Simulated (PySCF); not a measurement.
# B2H6OSSi: core binding energies at several levels of theory, part 2 of 4

PySCF 2.14.0. Atoms count from 0. Earlier steps stand in the parts before.

**5. X-ray photoelectron lines: PBE0, X2C**

Job settings and geometry (Å):

```
{"job": {"kind": "xps", "xc": "PBE0"}, "charge": 0, "multiplicity": 1}
B      1.776020     0.802555     0.307834
O      1.111869    -0.163121    -0.336243
B      0.468868    -1.137989    -0.989719
S     -1.321587    -1.390829    -0.868902
Si    -1.884457     0.185333     0.496729
H      2.197058     0.570191     1.417509
H      1.921610     1.870424    -0.241411
H      1.083136    -1.896260    -1.698583
H     -1.203315     0.018348     1.813368
H     -3.358441     0.062976     0.668472
H     -1.547422     1.525248    -0.066101
```

Method: delta-SCF UKS PBE0, pcX-2 on the ionised atom, pcseg-1 elsewhere, spin-free X2C.

The program printed:

```text
ground state, core basis on atom 0 (B), 139 functions
  cycle   1  E = -817.39472465  |g| = 5.19e-01
  cycle   2  E = -817.30824776  |g| = 8.59e-01
  cycle   3  E = -817.44828644  |g| = 7.90e-02
  cycle   4  E = -817.44969099  |g| = 3.15e-02
  cycle   5  E = -817.45002912  |g| = 3.79e-03
  cycle   6  E = -817.45003523  |g| = 1.29e-03
  cycle   7  E = -817.45003473  |g| = 2.29e-04
  E(ground) = -817.44963242 Eh
hole in B 1s of atom 0
  cycle   1  E = -809.80311738  |g| = 1.16e+00
  cycle   2  E = -808.27808140  |g| = 1.69e+00
  cycle   3  E = -809.95404708  |g| = 6.05e-01
  cycle   4  E = -810.18282720  |g| = 2.20e-01
  cycle   5  E = -810.19520809  |g| = 1.97e-01
  cycle   6  E = -810.20994928  |g| = 3.05e-02
  cycle   7  E = -810.21057231  |g| = 1.59e-02
  cycle   8  E = -810.21081883  |g| = 7.02e-03
  cycle   9  E = -810.21095633  |g| = 3.84e-03
  cycle  10  E = -810.21104209  |g| = 1.93e-03
  cycle  11  E = -810.21105829  |g| = 1.17e-03
  cycle  12  E = -810.21105875  |g| = 2.41e-04
  E(ion) = -810.21067762 Eh   <S^2> = 0.8327   hole on atom = 1.000   binding energy = 196.982 eV
ground state, core basis on atom 1 (O), 139 functions
  cycle   1  E = -817.48317701  |g| = 9.19e-02
  cycle   2  E = -817.48289766  |g| = 5.02e-02
  cycle   3  E = -817.48292386  |g| = 4.96e-02
  cycle   4  E = -817.48335095  |g| = 1.32e-03
  cycle   5  E = -817.48335025  |g| = 1.86e-04
  E(ground) = -817.48311900 Eh
hole in O 1s of atom 1
  cycle   1  E = -796.85439924  |g| = 2.24e+00
  cycle   2  E = -796.51669000  |g| = 2.09e+00
  cycle   3  E = -797.60431010  |g| = 3.89e-01
  cycle   4  E = -797.62417175  |g| = 2.98e-01
  cycle   5  E = -797.68478094  |g| = 3.09e-02
  cycle   6  E = -797.68522953  |g| = 5.57e-03
  cycle   7  E = -797.68525027  |g| = 2.23e-03
  cycle   8  E = -797.68525399  |g| = 4.35e-04
  E(ion) = -797.68498524 Eh   <S^2> = 0.7576   hole on atom = 1.000   binding energy = 538.735 eV
ground state, core basis on atom 2 (B), 139 functions
  cycle   1  E = -817.45075680  |g| = 8.42e-02
  cycle   2  E = -817.44926273  |g| = 1.16e-01
  cycle   3  E = -817.45164949  |g| = 1.37e-02
  cycle   4  E = -817.45167762  |g| = 6.40e-03
  cycle   5  E = -817.45169051  |g| = 4.32e-04
  E(ground) = -817.45134405 Eh
hole in B 1s of atom 2
  cycle   1  E = -809.78604637  |g| = 1.18e+00
  cycle   2  E = -808.70951360  |g| = 1.72e+00
  cycle   3  E = -810.11423727  |g| = 3.96e-01
  cycle   4  E = -810.17897242  |g| = 2.50e-01
  cycle   5  E = -810.20836930  |g| = 1.05e-01
  cycle   6  E = -810.21339214  |g| = 1.48e-02
  cycle   7  E = -810.21354220  |g| = 6.91e-03
  cycle   8  E = -810.21360084  |g| = 2.80e-03
  cycle   9  E = -810.21363047  |g| = 1.56e-03
  cycle  10  E = -810.21364407  |g| = 6.74e-04
  cycle  11  E = -810.21364503  |g| = 2.66e-04
  E(ion) = -810.21332191 Eh   <S^2> = 0.7911   hole on atom = 1.000   binding energy = 196.957 eV
ground state, core basis on atom 3 (S), 150 functions
  cycle   1  E = -817.58939762  |g| = 2.76e-01
  cycle   2  E = -817.58946623  |g| = 2.88e-02
  cycle   3  E = -817.58941673  |g| = 2.80e-02
  cycle   4  E = -817.58954342  |g| = 8.71e-03
  cycle   5  E = -817.58955814  |g| = 1.13e-03
  cycle   6  E = -817.58955836  |g| = 8.61e-05
  E(ground) = -817.58933057 Eh
hole in S 1s of atom 3
  cycle   1  E = -725.45656178  |g| = 5.13e+00
  cycle   2  E = -725.93866828  |g| = 2.03e+00
  cycle   3  E = -726.41387302  |g| = 7.32e-01
  cycle   4  E = -726.62535779  |g| = 3.22e-01
  cycle   5  E = -726.66394409  |g| = 1.38e-01
  cycle   6  E = -726.67119697  |g| = 1.15e-02
  cycle   7  E = -726.67125479  |g| = 6.65e-03
  cycle   8  E = -726.67127585  |g| = 5.86e-04
  cycle   9  E = -726.67127711  |g| = 2.90e-04
  E(ion) = -726.67102312 Eh   <S^2> = 0.7516   hole on atom = 1.000   binding energy = 2474.013 eV
hole in S 2p of atom 3
  cycle   1  E = -810.94000518  |g| = 1.51e+00
  cycle   2  E = -810.97010394  |g| = 1.14e+00
  cycle   3  E = -811.35172489  |g| = 2.33e-01
  cycle   4  E = -811.36966173  |g| = 1.55e-01
  cycle   5  E = -811.37829335  |g| = 3.32e-02
  cycle   6  E = -811.37884491  |g| = 2.76e-03
  cycle   7  E = -811.37884783  |g| = 8.94e-04
  cycle   8  E = -811.37884817  |g| = 2.74e-04
  E(ion) = -811.37862986 Eh   <S^2> = 0.7530   hole on atom = 1.001   binding energy = 169.002 eV
  2p3/2 = 168.532 eV   2p1/2 = 169.749 eV
ground state, core basis on atom 4 (Si), 150 functions
  cycle   1  E = -817.51965286  |g| = 2.08e-01
  cycle   2  E = -817.51970488  |g| = 2.78e-02
  cycle   3  E = -817.51970769  |g| = 2.17e-02
  cycle   4  E = -817.51982247  |g| = 3.52e-03
  cycle   5  E = -817.51982649  |g| = 6.64e-04
  cycle   6  E = -817.51982712  |g| = 1.27e-04
  E(ground) = -817.51956164 Eh
hole in Si 1s of atom 4
  cycle   1  E = -748.63357273  |g| = 4.38e+00
  cycle   2  E = -748.94860996  |g| = 1.94e+00
  cycle   3  E = -749.45240355  |g| = 6.45e-01
  cycle   4  E = -749.67009905  |g| = 2.57e-01
  cycle   5  E = -749.71440280  |g| = 5.70e-02
  cycle   6  E = -749.71585939  |g| = 3.02e-02
  cycle   7  E = -749.71619777  |g| = 7.98e-03
  cycle   8  E = -749.71622788  |g| = 1.38e-03
  cycle   9  E = -749.71622953  |g| = 2.30e-04
  E(ion) = -749.71594509 Eh   <S^2> = 0.7521   hole on atom = 1.000   binding energy = 1845.030 eV
hole in Si 2p of atom 4
  cycle   1  E = -813.24415258  |g| = 1.22e+00
  cycle   2  E = -813.20544680  |g| = 9.93e-01
  cycle   3  E = -813.53698816  |g| = 2.35e-01
  cycle   4  E = -813.57320143  |g| = 7.06e-02
  cycle   5  E = -813.57630166  |g| = 2.59e-02
  cycle   6  E = -813.57661338  |g| = 8.51e-03
  cycle   7  E = -813.57664092  |g| = 1.66e-03
  cycle   8  E = -813.57664276  |g| = 5.38e-04
  cycle   9  E = -813.57664439  |g| = 1.61e-04
  E(ion) = -813.57638292 Eh   <S^2> = 0.7539   hole on atom = 1.002   binding energy = 107.299 eV
  2p3/2 = 107.055 eV   2p1/2 = 107.673 eV
```

Run time: 37 s. Hardware: 1 thread of Arm Neoverse V2, shared host; peak memory 0.56 GiB.

Binding energies by hole, beside the orbital energy of the ground state; the difference holds orbital relaxation and, for a density functional, its self-interaction error:

| hole | stands for | environment | ΔSCF (eV; 2p as the shell's mean) | −ε (eV) | ⟨S²⟩ |
| --- | --- | --- | --- | --- | --- |
| B1s on B0 | B0 | boron bonded to O, 2 H | 196.98 | 186.0 | 0.833 |
| O1s on O1 | O1 | oxygen bonded to 2 B | 538.73 | 524.5 | 0.758 |
| B1s on B2 | B2 | boron bonded to O, S, H | 196.96 | 186.5 | 0.791 |
| S1s on S3 | S3 | sulfur bonded to B, Si | 2474.01 | 2429.8 | 0.752 |
| S2p on S3 | S3 | sulfur bonded to B, Si | 168.94 | 161.5 | 0.753 |
| Si1s on Si4 | Si4 | silicon bonded to S, 3 H | 1845.03 | 1807.5 | 0.752 |
| Si2p on Si4 | Si4 | silicon bonded to S, 3 H | 107.26 | 100.3 | 0.754 |

With the spin-orbit splitting: S3 2p3/2 168.53, 2p1/2 169.75 eV; Si4 2p3/2 107.06, 2p1/2 107.67 eV. The table gives each 2p level as the mean over the whole 2p shell (two parts 2p3/2, one part 2p1/2), which differs a little from the single hole in the log.

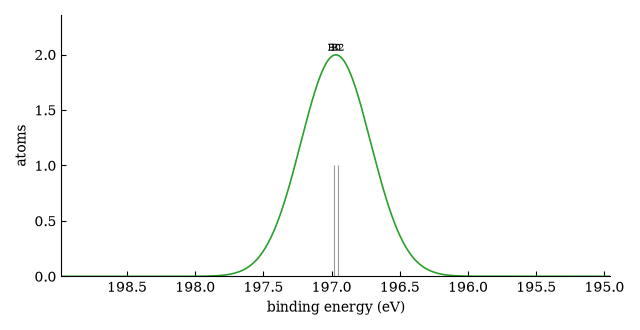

The B1s photoelectron lines, weighted by the number of atoms. Lines are broadened to a width of 0.60 eV (Gaussian).

**6. X-ray photoelectron lines: PBE, X2C**

The job, as its differences from that of step 5:

```diff
@@ -1,2 +1,2 @@
-{"job": {"kind": "xps", "xc": "PBE0"}, "charge": 0, "multiplicity": 1}
+{"job": {"kind": "xps", "xc": "PBE"}, "charge": 0, "multiplicity": 1}
 B      1.776020     0.802555     0.307834
```

With the program's defaults for keys left out, this is: delta-SCF UKS PBE, pcX-2 on the ionised atom, pcseg-1 elsewhere, spin-free X2C.

The program printed:

```text
ground state, core basis on atom 0 (B), 139 functions
  cycle   1  E = -817.30361198  |g| = 6.00e-01
  cycle   2  E = -816.92429611  |g| = 1.48e+00
  cycle   3  E = -817.37120747  |g| = 1.63e-01
  cycle   4  E = -817.37677980  |g| = 7.60e-02
  cycle   5  E = -817.37874790  |g| = 1.69e-02
  cycle   6  E = -817.37884677  |g| = 6.04e-03
  cycle   7  E = -817.37885925  |g| = 1.23e-03
  cycle   8  E = -817.37885823  |g| = 4.51e-04
  E(ground) = -817.37835192 Eh
hole in B 1s of atom 0
  cycle   1  E = -809.74524543  |g| = 1.17e+00
  cycle   2  E = -807.34672327  |g| = 2.19e+00
  cycle   3  E = -809.87208612  |g| = 6.70e-01
  cycle   4  E = -809.81765277  |g| = 6.82e-01
  cycle   5  E = -810.13316247  |g| = 2.06e-01
  cycle   6  E = -810.15743085  |g| = 8.90e-02
  cycle   7  E = -810.16134217  |g| = 5.62e-02
  cycle   8  E = -810.16292538  |g| = 2.14e-02
  cycle   9  E = -810.16325834  |g| = 7.15e-03
  cycle  10  E = -810.16329173  |g| = 2.14e-03
  cycle  11  E = -810.16329330  |g| = 5.43e-04
  cycle  12  E = -810.16329401  |g| = 1.24e-04
  E(ion) = -810.16281004 Eh   <S^2> = 0.8296   hole on atom = 1.000   binding energy = 196.345 eV
ground state, core basis on atom 1 (O), 139 functions
  cycle   1  E = -817.41066645  |g| = 1.17e-01
  cycle   2  E = -817.40912464  |g| = 1.00e-01
  cycle   3  E = -817.40928776  |g| = 9.67e-02
  cycle   4  E = -817.41098590  |g| = 5.33e-03
  cycle   5  E = -817.41099694  |g| = 9.77e-04
  cycle   6  E = -817.41099722  |g| = 3.88e-04
  E(ground) = -817.41070385 Eh
hole in O 1s of atom 1
  cycle   1  E = -796.78753290  |g| = 2.26e+00
  cycle   2  E = -795.36794233  |g| = 2.66e+00
  cycle   3  E = -797.31235033  |g| = 6.59e-01
  cycle   4  E = -797.20250547  |g| = 7.67e-01
  cycle   5  E = -797.61756893  |g| = 8.69e-02
  cycle   6  E = -797.62107923  |g| = 2.80e-02
  cycle   7  E = -797.62154149  |g| = 8.46e-03
  cycle   8  E = -797.62159092  |g| = 2.07e-03
  cycle   9  E = -797.62159485  |g| = 5.94e-04
  cycle  10  E = -797.62159473  |g| = 1.27e-04
  E(ion) = -797.62125628 Eh   <S^2> = 0.7563   hole on atom = 1.000   binding energy = 538.498 eV
ground state, core basis on atom 2 (B), 139 functions
  cycle   1  E = -817.37872019  |g| = 9.99e-02
  cycle   2  E = -817.37354521  |g| = 1.86e-01
  cycle   3  E = -817.37983992  |g| = 2.64e-02
  cycle   4  E = -817.37988902  |g| = 1.77e-02
  cycle   5  E = -817.37999266  |g| = 1.51e-03
  cycle   6  E = -817.37999129  |g| = 2.56e-04
  E(ground) = -817.37956288 Eh
hole in B 1s of atom 2
  cycle   1  E = -809.72953242  |g| = 1.19e+00
  cycle   2  E = -807.62169629  |g| = 2.21e+00
  cycle   3  E = -810.03498061  |g| = 4.55e-01
  cycle   4  E = -810.07956598  |g| = 4.16e-01
  cycle   5  E = -810.11630324  |g| = 2.88e-01
  cycle   6  E = -810.16427319  |g| = 3.51e-02
  cycle   7  E = -810.16490989  |g| = 1.96e-02
  cycle   8  E = -810.16516898  |g| = 5.62e-03
  cycle   9  E = -810.16519112  |g| = 1.05e-03
  cycle  10  E = -810.16519369  |g| = 5.82e-04
  cycle  11  E = -810.16519346  |g| = 2.46e-04
  E(ion) = -810.16478968 Eh   <S^2> = 0.7841   hole on atom = 1.000   binding energy = 196.324 eV
ground state, core basis on atom 3 (S), 150 functions
  cycle   1  E = -817.51883588  |g| = 3.53e-01
  cycle   2  E = -817.51880538  |g| = 4.87e-02
  cycle   3  E = -817.51823956  |g| = 6.66e-02
  cycle   4  E = -817.51902651  |g| = 2.25e-02
  cycle   5  E = -817.51911663  |g| = 4.82e-03
  cycle   6  E = -817.51912310  |g| = 8.73e-04
  cycle   7  E = -817.51912347  |g| = 1.62e-04
  E(ground) = -817.51881840 Eh
hole in S 1s of atom 3
  cycle   1  E = -725.42453072  |g| = 5.17e+00
  cycle   2  E = -723.39730215  |g| = 2.87e+00
  cycle   3  E = -711.03216605  |g| = 3.19e+00
  cycle   4  E = -726.47329680  |g| = 5.46e-01
  cycle   5  E = -726.49131091  |g| = 5.93e-01
  cycle   6  E = -726.64064742  |g| = 1.34e-01
  cycle   7  E = -726.64595270  |g| = 7.94e-02
  cycle   8  E = -726.64871833  |g| = 1.68e-02
  cycle   9  E = -726.64887426  |g| = 2.80e-03
  cycle  10  E = -726.64887984  |g| = 6.85e-04
  cycle  11  E = -726.64887920  |g| = 1.90e-04
  E(ion) = -726.64855346 Eh   <S^2> = 0.7512   hole on atom = 1.000   binding energy = 2472.706 eV
hole in S 2p of atom 3
  cycle   1  E = -810.87838769  |g| = 1.53e+00
  cycle   2  E = -809.67716589  |g| = 1.80e+00
  cycle   3  E = -811.05772295  |g| = 6.18e-01
  cycle   4  E = -811.29402137  |g| = 2.60e-01
  cycle   5  E = -811.30421415  |g| = 1.97e-01
  cycle   6  E = -811.32066701  |g| = 2.13e-02
  cycle   7  E = -811.32091465  |g| = 5.54e-03
  cycle   8  E = -811.32093113  |g| = 2.51e-03
  cycle   9  E = -811.32093411  |g| = 8.54e-04
  cycle  10  E = -811.32093363  |g| = 1.37e-04
  E(ion) = -811.32065409 Eh   <S^2> = 0.7518   hole on atom = 1.001   binding energy = 168.661 eV
  2p3/2 = 168.173 eV   2p1/2 = 169.403 eV
ground state, core basis on atom 4 (Si), 150 functions
  cycle   1  E = -817.44897130  |g| = 2.67e-01
  cycle   2  E = -817.44891609  |g| = 4.43e-02
  cycle   3  E = -817.44865474  |g| = 4.54e-02
  cycle   4  E = -817.44916125  |g| = 1.21e-02
  cycle   5  E = -817.44920836  |g| = 3.01e-03
  cycle   6  E = -817.44920807  |g| = 6.20e-04
  cycle   7  E = -817.44920761  |g| = 1.52e-04
  E(ground) = -817.44888570 Eh
hole in Si 1s of atom 4
  cycle   1  E = -748.59626579  |g| = 4.42e+00
  cycle   2  E = -746.62559816  |g| = 2.76e+00
  cycle   3  E = -744.09408168  |g| = 2.13e+00
  cycle   4  E = -749.36842550  |g| = 7.26e-01
  cycle   5  E = -749.50552768  |g| = 6.23e-01
  cycle   6  E = -749.66700662  |g| = 1.99e-01
  cycle   7  E = -749.68505504  |g| = 7.28e-02
  cycle   8  E = -749.68798426  |g| = 1.90e-02
  cycle   9  E = -749.68819359  |g| = 3.11e-03
  cycle  10  E = -749.68820276  |g| = 8.84e-04
  cycle  11  E = -749.68820161  |g| = 4.87e-04
  E(ion) = -749.68785349 Eh   <S^2> = 0.7516   hole on atom = 1.000   binding energy = 1843.872 eV
hole in Si 2p of atom 4
  cycle   1  E = -813.18237062  |g| = 1.23e+00
  cycle   2  E = -812.58483601  |g| = 1.45e+00
  cycle   3  E = -813.37478940  |g| = 4.29e-01
  cycle   4  E = -813.49765444  |g| = 1.72e-01
  cycle   5  E = -813.51555953  |g| = 6.29e-02
  cycle   6  E = -813.51813017  |g| = 1.11e-02
  cycle   7  E = -813.51820766  |g| = 2.18e-03
  cycle   8  E = -813.51820913  |g| = 1.03e-03
  cycle   9  E = -813.51820810  |g| = 4.60e-04
  E(ion) = -813.51789004 Eh   <S^2> = 0.7523   hole on atom = 1.002   binding energy = 106.968 eV
  2p3/2 = 106.712 eV   2p1/2 = 107.338 eV
```

Wall time 20 s (1 thread of Arm Neoverse V2, shared host); peak memory 0.56 GiB.

The holes in one table. −ε is the ground-state orbital energy:

| hole | stands for | environment | ΔSCF (eV; 2p as the shell's mean) | −ε (eV) | ⟨S²⟩ |
| --- | --- | --- | --- | --- | --- |
| B1s on B0 | B0 | boron bonded to O, 2 H | 196.34 | 178.4 | 0.830 |
| O1s on O1 | O1 | oxygen bonded to 2 B | 538.50 | 512.2 | 0.756 |
| B1s on B2 | B2 | boron bonded to O, S, H | 196.32 | 178.8 | 0.784 |
| S1s on S3 | S3 | sulfur bonded to B, Si | 2472.71 | 2403.0 | 0.751 |
| S2p on S3 | S3 | sulfur bonded to B, Si | 168.58 | 154.8 | 0.752 |
| Si1s on Si4 | Si4 | silicon bonded to S, 3 H | 1843.87 | 1784.3 | 0.752 |
| Si2p on Si4 | Si4 | silicon bonded to S, 3 H | 106.92 | 94.8 | 0.752 |

With the spin-orbit splitting: S3 2p3/2 168.17, 2p1/2 169.40 eV; Si4 2p3/2 106.71, 2p1/2 107.34 eV. The table gives each 2p level as the mean over the whole 2p shell (two parts 2p3/2, one part 2p1/2), which differs a little from the single hole in the log.

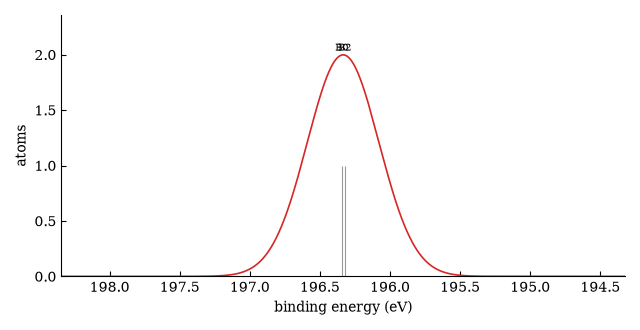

The B1s photoelectron lines, weighted by the number of atoms. Lines are broadened to a width of 0.60 eV (Gaussian).

[end of part 2 of 4]
